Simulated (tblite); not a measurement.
## Geometry relaxation of C5H13OPSi2 (part 2 of 4)

The same run, continued: C5H13OPSi2; GFN2-xTB geometry optimisation, gas phase (tblite 0.8.0). It belongs to a series of runs on one base structure; here: constitutional isomer.

Geometry of the input (Å):
```
P  4.5364  0.4027  -0.5465
Si 2.5957  -0.1462  0.3028
C  1.3125  1.2187  0.2710
Si 0.0777  -0.1688  0.0734
O  -1.3327  0.1553  -0.7863
C  -2.3579  0.1670  0.1677
C  -3.6659  0.8133  -0.0796
C  -3.5333  -0.6669  -0.3166
C  1.4337  -1.0927  -0.8265
H  5.2204  -0.8113  -0.9334
H  5.2869  1.0380  0.5423
H  2.6169  -0.7198  1.6631
H  1.3898  1.8564  -0.6240
H  1.1494  1.7368  1.2307
H  -0.2157  -0.8982  1.3362
H  -1.9897  -0.0339  1.2141
H  -4.2397  1.0535  0.8687
H  -3.8803  1.4478  -0.9458
H  -3.5235  -0.9364  -1.4054
H  -3.8580  -1.4108  0.4307
H  1.5234  -0.8327  -1.8924
H  1.4434  -2.1526  -0.5466
```

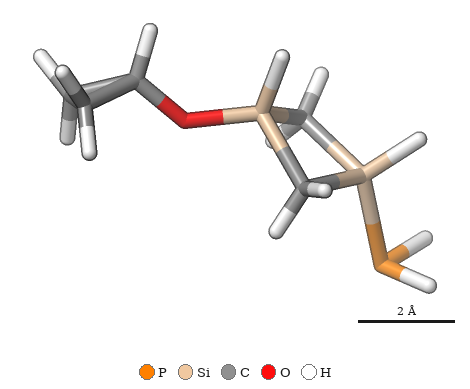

Figure 1. The geometry at step 72 of the log (stick view, seen at a tilt).

Trajectory as extended XYZ, continued
```
22
Properties=species:S:1:pos:R:3:forces:R:3 step=39 energy=-744.24243
P     4.6668    0.5383   -0.9175   -0.0100   0.0020   0.0100
Si    2.7771   -0.0715    0.1293   -0.0480   0.0060   0.0880
C     1.4150    1.2272    0.4889   -0.0490   0.0000   0.0410
Si    0.1362   -0.1824    0.3333   -0.0280   0.0110  -0.0320
O    -1.3235    0.0433   -0.3367    0.0170  -0.0210   0.0600
C    -2.5568   -0.0145    0.2905   -0.0150   0.0640  -0.0280
C    -3.6899    0.7912   -0.2626   -0.0410   0.0520   0.0270
C    -3.6940   -0.7036   -0.3958   -0.0040  -0.0270  -0.0470
C     1.4185   -1.0925   -0.7408   -0.0860  -0.0260  -0.0150
H     5.2313   -0.7217   -0.8119   -0.0350   0.0240  -0.0330
H     5.2795    0.9536    0.2556   -0.0560   0.0080  -0.0750
H     3.0826   -0.7577    1.3986    0.0520   0.0070   0.0070
H     1.3111    1.9608   -0.3085    0.0690  -0.0010   0.0670
H     1.4887    1.7653    1.4286   -0.0450   0.0130  -0.0440
H    -0.0446   -0.8228    1.6340    0.0250  -0.0530   0.0680
H    -2.5046   -0.1207    1.3694    0.1200   0.0360  -0.0480
H    -4.3684    1.2534    0.4353   -0.0470   0.0200   0.0420
H    -3.5246    1.3699   -1.1553    0.1100   0.0120  -0.0340
H    -3.5151   -1.1124   -1.3739    0.0620  -0.0310  -0.1010
H    -4.3828   -1.2790    0.1996   -0.0200  -0.0390   0.0650
H     1.3190   -0.8321   -1.7911    0.0170  -0.0500  -0.0120
H     1.4682   -2.1725   -0.6714    0.0140  -0.0070  -0.0070
22
Properties=species:S:1:pos:R:3:forces:R:3 step=46 energy=-744.26707
P     4.5656    0.5522   -1.0022    0.0320   0.0050  -0.0250
Si    2.7532   -0.0810    0.1420   -0.0140  -0.0110   0.0830
C     1.4061    1.2085    0.5572   -0.0160   0.0260   0.0310
Si    0.1336   -0.2135    0.4235    0.0520   0.0430  -0.0740
O    -1.3000   -0.0047   -0.2975    0.0510   0.0140   0.0310
C    -2.5507   -0.0229    0.2917    0.0460   0.1590   0.0080
C    -3.6466    0.8043   -0.3081    0.0400  -0.0050   0.0070
C    -3.6707   -0.6947   -0.4345    0.0350  -0.0110   0.0300
C     1.3850   -1.1055   -0.6992   -0.0120  -0.0190  -0.0160
H     5.1501   -0.6941   -0.8737    0.0240   0.0060  -0.0570
H     5.2063    1.0144    0.1339   -0.0030   0.0330  -0.0410
H     3.1166   -0.7679    1.3931    0.0560  -0.0110   0.0200
H     1.2964    1.9508   -0.2310   -0.0150  -0.0310   0.0200
H     1.5242    1.7504    1.4899   -0.1060  -0.0450   0.0170
H    -0.0314   -0.8386    1.7401    0.0050  -0.0070  -0.0750
H    -2.5019   -0.1052    1.3708   -0.0740  -0.0370   0.0090
H    -4.3464    1.2906    0.3593    0.0740  -0.0590  -0.0990
H    -3.4029    1.3671   -1.1976   -0.0380  -0.0180   0.0770
H    -3.4419   -1.1134   -1.4012   -0.0120  -0.0030  -0.0030
H    -4.3761   -1.2665    0.1464   -0.0680   0.0170  -0.0200
H     1.2562   -0.8259   -1.7425   -0.0110  -0.0270   0.0230
H     1.4647   -2.1850   -0.6629   -0.0460  -0.0170   0.0560
22
Properties=species:S:1:pos:R:3:forces:R:3 step=52 energy=-744.28906
P     4.4588    0.5638   -1.1014   -0.0660   0.0130  -0.0440
Si    2.7418   -0.0942    0.1746    0.0360  -0.0110  -0.0700
C     1.4032    1.1903    0.6436   -0.0180  -0.0450  -0.0150
Si    0.1454   -0.2338    0.5014   -0.0210  -0.0590   0.0400
O    -1.2733   -0.0338   -0.2328   -0.0400   0.0520  -0.0420
C    -2.5406   -0.0160    0.3075   -0.0690  -0.0670   0.0020
C    -3.5829    0.8151   -0.3654   -0.0480  -0.0210  -0.0320
C    -3.6324   -0.6870   -0.4667   -0.0920   0.0710  -0.0650
C     1.3589   -1.1241   -0.6510    0.0780   0.0190   0.0520
H     5.0894   -0.6596   -0.9733    0.0490   0.0330  -0.0190
H     5.1372    1.0982   -0.0238    0.0590   0.0040  -0.0100
H     3.2088   -0.7846    1.3897   -0.0230   0.0060  -0.0040
H     1.2773    1.9389   -0.1349    0.0080   0.0100   0.0090
H     1.5008    1.7171    1.5858    0.0190  -0.0380   0.0210
H    -0.0031   -0.8623    1.8151   -0.0200  -0.0330  -0.0280
H    -2.5480   -0.1007    1.3869   -0.0290   0.0250   0.0330
H    -4.3193    1.3175    0.2412    0.0100   0.0230   0.0250
H    -3.2760    1.3651   -1.2415   -0.0210  -0.0250   0.0090
H    -3.3700   -1.1224   -1.4183    0.0350  -0.0130   0.0410
H    -4.4037   -1.2228    0.0685    0.0770   0.0530  -0.0090
H     1.1857   -0.8403   -1.6873    0.0840  -0.0180   0.0370
H     1.4317   -2.2050   -0.6205   -0.0080   0.0190   0.0690
22
Properties=species:S:1:pos:R:3:forces:R:3 step=58 energy=-744.30903
P     4.3095    0.5953   -1.2514    0.0300   0.0070   0.0970
Si    2.7496   -0.1024    0.1973    0.0100   0.0300   0.0340
C     1.3990    1.1416    0.7544    0.0810  -0.0020   0.0010
Si    0.1389   -0.2807    0.6091   -0.0010   0.0380   0.0340
O    -1.2687   -0.0557   -0.1374   -0.0750  -0.0300   0.0600
C    -2.5689   -0.0137    0.3273    0.0060   0.0260  -0.0510
C    -3.5251    0.8360   -0.4483    0.0340   0.0210   0.0080
C    -3.6151   -0.6587   -0.5338    0.1000  -0.1040   0.1350
C     1.3498   -1.1494   -0.5578   -0.0410  -0.0290   0.0120
H     5.0251   -0.5815   -1.1225    0.0150   0.0140  -0.0710
H     5.0641    1.2076   -0.2652   -0.0110   0.0270  -0.0540
H     3.3294   -0.7961    1.3605   -0.0200   0.0330   0.0090
H     1.2575    1.9232    0.0109   -0.0350  -0.0040   0.0340
H     1.5159    1.6278    1.7167    0.0420  -0.0150   0.0000
H     0.0135   -0.9267    1.9163   -0.0660  -0.0280  -0.0310
H    -2.6520   -0.0868    1.4086   -0.0050   0.0570  -0.1320
H    -4.2893    1.3774    0.0833   -0.0550   0.0220   0.0130
H    -3.1162    1.3511   -1.3013   -0.0020   0.0640  -0.0240
H    -3.2595   -1.1466   -1.4301   -0.1130   0.0740   0.0400
H    -4.4386   -1.1475   -0.0370    0.0040  -0.0550  -0.0660
H     1.1641   -0.8667   -1.5907    0.0120  -0.0820  -0.0350
H     1.4063   -2.2282   -0.5111    0.0920  -0.0630  -0.0130
22
Properties=species:S:1:pos:R:3:forces:R:3 step=65 energy=-744.33555
P     4.1477    0.6406   -1.3381    0.0680   0.0210  -0.0330
Si    2.7637   -0.1210    0.2445   -0.0120   0.0030   0.0660
C     1.4038    1.0905    0.8422    0.0270  -0.0070   0.0380
Si    0.1382   -0.3245    0.6641   -0.0430  -0.0280  -0.0510
O    -1.2542   -0.0368   -0.0931    0.0020   0.0190   0.0100
C    -2.5692    0.0262    0.3203   -0.0040   0.0320  -0.0350
C    -3.4951    0.8655   -0.5049    0.0420   0.0690   0.0920
C    -3.5828   -0.6341   -0.5601   -0.0080   0.0260  -0.0480
C     1.3756   -1.2123   -0.4701   -0.0370  -0.0410  -0.0550
H     4.9475   -0.4898   -1.3112   -0.0120   0.0480  -0.0020
H     4.9841    1.3278   -0.4758   -0.0210  -0.0330   0.0150
H     3.3916   -0.7863    1.3997    0.0340   0.0490  -0.0290
H     1.2379    1.9036    0.1389    0.0030  -0.0160  -0.0010
H     1.5347    1.5385    1.8209    0.0100  -0.0160   0.0260
H    -0.0562   -1.0287    1.9291   -0.0100   0.0070   0.0570
H    -2.7076   -0.0081    1.3950    0.0760  -0.0130  -0.0100
H    -4.2705    1.4223    0.0020    0.0260  -0.0510  -0.0680
H    -3.0438    1.3777   -1.3419   -0.1050  -0.0460  -0.0020
H    -3.2025   -1.1202   -1.4422    0.0140  -0.0130  -0.0780
H    -4.4262   -1.1342   -0.1137   -0.0370   0.0330   0.0640
H     1.2214   -0.9883   -1.5225   -0.0800  -0.0120  -0.0200
H     1.4515   -2.2891   -0.3854    0.0660  -0.0310   0.0620
22
Properties=species:S:1:pos:R:3:forces:R:3 step=72 energy=-744.35094
P     4.1168    0.6728   -1.3624   -0.0200  -0.0160   0.0320
Si    2.7700   -0.1263    0.2470    0.0310   0.0290  -0.0340
C     1.4067    1.0620    0.8728   -0.0200  -0.0220  -0.0030
Si    0.1345   -0.3487    0.6675    0.0020  -0.0070  -0.0210
O    -1.2426   -0.0035   -0.1002    0.0730  -0.0240  -0.0450
C    -2.5605    0.0445    0.3043    0.0300   0.0910  -0.0370
C    -3.4981    0.8792   -0.5112   -0.0450   0.0500  -0.0150
C    -3.5781   -0.6197   -0.5685   -0.0140   0.0330  -0.0250
C     1.3889   -1.2476   -0.4496    0.0150   0.0030   0.0130
H     4.9337   -0.4443   -1.3731   -0.0140   0.0090  -0.0010
H     4.9644    1.3499   -0.5057   -0.0060   0.0020   0.0350
H     3.4344   -0.7536    1.4054    0.0210   0.0130  -0.0790
H     1.2362    1.8858    0.1834   -0.0110   0.0070   0.0140
H     1.5451    1.4931    1.8589   -0.0190  -0.0310  -0.0030
H    -0.1004   -1.0543    1.9281    0.0050   0.0170   0.0060
H    -2.6891    0.0114    1.3796    0.0020  -0.0150   0.0080
H    -4.2816    1.4260   -0.0089    0.0250  -0.0200   0.0150
H    -3.0904    1.3833   -1.3724    0.0450   0.0230   0.0160
H    -3.2118   -1.0974   -1.4619   -0.0030  -0.0410  -0.0180
H    -4.4215   -1.1052   -0.1093   -0.0310  -0.0860   0.0520
H     1.2215   -1.0713   -1.5112   -0.0190  -0.0270   0.0700
H     1.5117   -2.3167   -0.3150   -0.0480   0.0120   0.0190
22
Properties=species:S:1:pos:R:3:forces:R:3 step=78 energy=-744.36155
P     4.0156    0.7159   -1.4038   -0.0260   0.0340   0.0000
Si    2.7688   -0.1305    0.2572    0.0130  -0.0170  -0.0340
C     1.3976    1.0215    0.9240   -0.0200   0.0210  -0.0050
Si    0.1287   -0.3841    0.6838    0.0220   0.0730   0.0310
O    -1.2064    0.0273   -0.1270   -0.0580  -0.0250  -0.0090
C    -2.5288    0.0837    0.2702   -0.0160  -0.0680   0.0070
C    -3.4798    0.9070   -0.5408    0.0100  -0.0610  -0.0050
C    -3.5517   -0.5956   -0.5894   -0.0120  -0.0110  -0.0050
C     1.4020   -1.2996   -0.3905    0.0140   0.0110   0.0150
H     4.8573   -0.3781   -1.4739    0.0080  -0.0250   0.0060
H     4.8869    1.4019   -0.5786   -0.0010   0.0020   0.0320
H     3.5052   -0.7264    1.3823    0.0450  -0.0310  -0.0170
H     1.2263    1.8656    0.2587   -0.0340   0.0130   0.0700
H     1.5268    1.4145    1.9280    0.0170  -0.0050  -0.0580
H    -0.1464   -1.0897    1.9370   -0.0330   0.0220  -0.0130
H    -2.6559    0.0412    1.3468   -0.0060   0.0400  -0.0280
H    -4.2633    1.4419   -0.0253    0.0430   0.0150  -0.0170
H    -3.0817    1.4156   -1.4061   -0.0100  -0.0240   0.0550
H    -3.1893   -1.0837   -1.4816   -0.0270   0.0260   0.0290
H    -4.3838   -1.0964   -0.1129    0.0880   0.0520  -0.0340
H     1.2260   -1.1735   -1.4548    0.0000  -0.0290  -0.0310
H     1.5355   -2.3590   -0.2058   -0.0150  -0.0120   0.0100
22
Properties=species:S:1:pos:R:3:forces:R:3 step=84 energy=-744.36951
P     3.9474    0.7560   -1.4516    0.0310  -0.0170   0.0400
Si    2.7695   -0.1290    0.2403   -0.0100  -0.0070   0.0130
C     1.4036    0.9990    0.9662   -0.0040   0.0170   0.0220
Si    0.1271   -0.3968    0.7296   -0.0060  -0.0370  -0.0320
O    -1.1924    0.0058   -0.1138   -0.0070  -0.0060  -0.0050
C    -2.5210    0.0850    0.2557    0.0000  -0.0080   0.0090
C    -3.4508    0.9146   -0.5737    0.0220  -0.0010  -0.0020
C    -3.5384   -0.5858   -0.6149   -0.0020  -0.0070   0.0210
C     1.3977   -1.3269   -0.3426   -0.0100   0.0010  -0.0010
H     4.7944   -0.3371   -1.5385   -0.0060   0.0460  -0.0170
H     4.8266    1.4433   -0.6301   -0.0230  -0.0270  -0.0190
H     3.5955   -0.7184    1.3125   -0.0440   0.0210  -0.0420
H     1.1930    1.8723    0.3544    0.0440   0.0190  -0.0200
H     1.5678    1.3524    1.9775    0.0100   0.0040   0.0390
H    -0.1837   -1.0879    1.9832   -0.0140   0.0210  -0.0220
H    -2.6700    0.0610    1.3290   -0.0050   0.0000   0.0100
H    -4.2311    1.4702   -0.0767    0.0110  -0.0200   0.0320
H    -3.0384    1.4175   -1.4330    0.0440  -0.0260  -0.0280
H    -3.1760   -1.0842   -1.5002   -0.0010   0.0180   0.0140
H    -4.3741   -1.0734   -0.1377   -0.0160   0.0040  -0.0240
H     1.1997   -1.2373   -1.4076   -0.0080  -0.0260  -0.0070
H     1.5433   -2.3810   -0.1304   -0.0040   0.0340   0.0160
22
Properties=species:S:1:pos:R:3:forces:R:3 step=91 energy=-744.37476
P     3.8347    0.7953   -1.5034   -0.0080  -0.0020   0.0110
Si    2.7590   -0.1273    0.2376    0.0120  -0.0160  -0.0140
C     1.4049    0.9718    1.0334    0.0800  -0.0110  -0.0280
Si    0.1230   -0.4167    0.7719   -0.0070  -0.0260  -0.0210
O    -1.1759   -0.0152   -0.1012   -0.0040  -0.0040   0.0100
C    -2.5075    0.0906    0.2475   -0.0040   0.0150  -0.0130
C    -3.4021    0.9265   -0.6126    0.0130   0.0130   0.0120
C    -3.5154   -0.5713   -0.6396    0.0020  -0.0100  -0.0010
C     1.3941   -1.3586   -0.2896   -0.0260   0.0070   0.0020
H     4.7090   -0.2686   -1.6439   -0.0090   0.0080  -0.0100
H     4.7348    1.4974   -0.7215   -0.0060   0.0040   0.0100
H     3.6619   -0.7058    1.2492   -0.0350   0.0120   0.0060
H     1.1946    1.8714    0.4604    0.0080   0.0190   0.0100
H     1.5998    1.2789    2.0551   -0.0270   0.0040   0.0120
H    -0.2347   -1.0965    2.0177    0.0080   0.0000   0.0070
H    -2.6823    0.0881    1.3176    0.0290  -0.0230  -0.0050
H    -4.1808    1.4952   -0.1296   -0.0010   0.0370  -0.0240
H    -2.9580    1.4043   -1.4713   -0.0050   0.0150   0.0220
H    -3.1344   -1.0723   -1.5143   -0.0040  -0.0480  -0.0020
H    -4.3719   -1.0429   -0.1862   -0.0270  -0.0090  -0.0040
H     1.1819   -1.3269   -1.3556   -0.0050  -0.0160   0.0240
H     1.5549   -2.3982   -0.0239    0.0170   0.0300  -0.0050
22
Properties=species:S:1:pos:R:3:forces:R:3 step=98 energy=-744.37743
P     3.7393    0.8281   -1.5412   -0.0230   0.0100   0.0050
Si    2.7562   -0.1321    0.2325   -0.0100   0.0210   0.0120
C     1.4161    0.9469    1.0783    0.0150   0.0050  -0.0080
Si    0.1227   -0.4312    0.8020   -0.0100  -0.0040  -0.0140
O    -1.1607   -0.0285   -0.0933   -0.0120   0.0010   0.0000
C    -2.4957    0.0963    0.2386   -0.0030   0.0100  -0.0060
C    -3.3661    0.9380   -0.6405    0.0160   0.0060  -0.0010
C    -3.4978   -0.5596   -0.6601   -0.0010   0.0070  -0.0040
C     1.3938   -1.3836   -0.2477   -0.0020  -0.0040   0.0070
H     4.6293   -0.2142   -1.7323    0.0060   0.0040  -0.0020
H     4.6527    1.5439   -0.7872    0.0040  -0.0050   0.0050
H     3.7009   -0.6940    1.2129   -0.0050  -0.0020   0.0110
H     1.2051    1.8703    0.5445   -0.0060   0.0020  -0.0040
H     1.6166    1.2161    2.1102    0.0110  -0.0090  -0.0040
H    -0.2677   -1.1054    2.0419    0.0210   0.0040   0.0070
H    -2.6790    0.0988    1.3070   -0.0040  -0.0070  -0.0060
H    -4.1440    1.5280   -0.1806    0.0030  -0.0220  -0.0010
H    -2.9005    1.4056   -1.4929    0.0180   0.0040  -0.0030
H    -3.1049   -1.0776   -1.5204   -0.0140  -0.0050  -0.0090
H    -4.3708   -1.0178   -0.2238   -0.0080   0.0070   0.0210
H     1.1699   -1.4014   -1.3105   -0.0060  -0.0020  -0.0020
H     1.5742   -2.4071    0.0601    0.0080  -0.0200  -0.0050
22
Properties=species:S:1:pos:R:3:forces:R:3 step=104 energy=-744.37841
P     3.6883    0.8447   -1.5568    0.0070   0.0010   0.0060
Si    2.7507   -0.1322    0.2314    0.0040  -0.0040  -0.0060
C     1.4197    0.9389    1.0970   -0.0070  -0.0040   0.0010
Si    0.1236   -0.4388    0.8201    0.0070   0.0130   0.0100
O    -1.1535   -0.0406   -0.0855    0.0080  -0.0120  -0.0040
C    -2.4898    0.0955    0.2337    0.0060  -0.0020  -0.0020
C    -3.3408    0.9425   -0.6582   -0.0040   0.0050   0.0080
C    -3.4895   -0.5535   -0.6727    0.0010  -0.0010  -0.0010
C     1.3918   -1.3966   -0.2268    0.0070  -0.0070  -0.0070
H     4.5862   -0.1866   -1.7722   -0.0050   0.0050  -0.0050
H     4.6111    1.5641   -0.8173   -0.0040   0.0000   0.0020
H     3.7113   -0.6910    1.1992   -0.0020   0.0070  -0.0030
H     1.2046    1.8731    0.5836    0.0000  -0.0130   0.0000
H     1.6359    1.1859    2.1314   -0.0120   0.0050  -0.0050
H    -0.2684   -1.1018    2.0649    0.0080  -0.0050   0.0090
H    -2.6825    0.0979    1.3005   -0.0090   0.0120  -0.0050
H    -4.1208    1.5374   -0.2092    0.0010   0.0070  -0.0010
H    -2.8582    1.4056   -1.5043    0.0010  -0.0160   0.0070
H    -3.0980   -1.0843   -1.5257   -0.0070   0.0040  -0.0080
H    -4.3713   -0.9965   -0.2373   -0.0040   0.0070   0.0010
H     1.1553   -1.4286   -1.2865    0.0090   0.0080  -0.0100
H     1.5839   -2.4160    0.0882   -0.0030  -0.0100   0.0110
```

The GFN2-xTB geometry optimisation behind this (22 atoms in its input) took 11 s of wall time on one thread of Intel Xeon at 2.5 GHz, with a peak memory of 0.18 GiB. The host was shared, so the time is rough.
